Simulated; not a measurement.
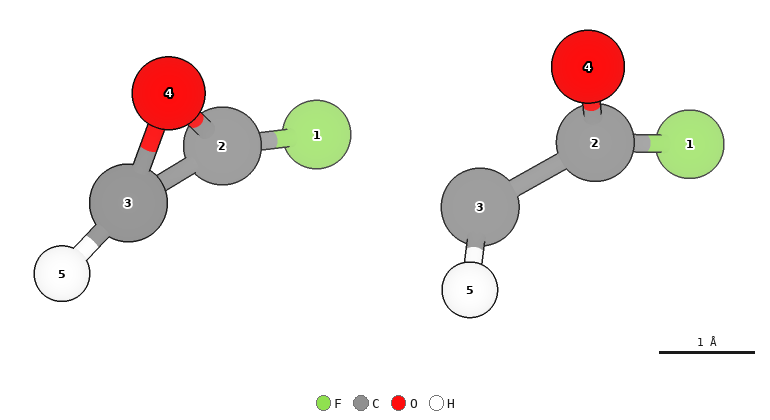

Two geometries of C$_{2}$HFO (coarse preliminary run), drawn at one scale. One is the start of a relaxation, the other its converged end. The picture is a ball-and-stick view, seen from a free direction.

Method: RKS PBE-D4/def2-SVP. (force threshold 0.03 eV/Å; at most 200 steps)

**Which one is relaxed?**

The right one is the relaxed one. The start comes from a force field. Over 11 accepted moves (13 points after the start) the energy falls by 41.7 kcal/mol. The largest force component goes from 8 to 0.021 eV/Å. The line search rejected the trial steps at points 7, 11 of the run, counted from 0. The largest move after the best rigid fit is that of C3, 0.54 Å. By element the largest moves are C 0.54 Å, O 0.46 Å, H 0.30 Å, F 0.23 Å. Some distances before and after: C3–O4 1.350 → 2.108 Å, C2–O4 1.365 → 1.235 Å, C2–C3 1.282 → 1.390 Å, C3–H5 1.051 → 1.111 Å. Bonds break: C3–O4 (1.35 → 2.11 Å). Bond angles that change, for instance: C3–C2–O4 61.2° → 106.6°, C2–C3–H5 161.2° → 116.7°, F1–C2–C3 154.8° → 128.7°.

Time and hardware: the run behind this (5 atoms in its input) took 11 s of wall time on 2 threads of Arm Neoverse V1. The command was `dft run in.yaml --threads 2 --pin off --events-out ev --progress --plain --max-ram 4352MiB`. The host was shared, and the program was a development build.
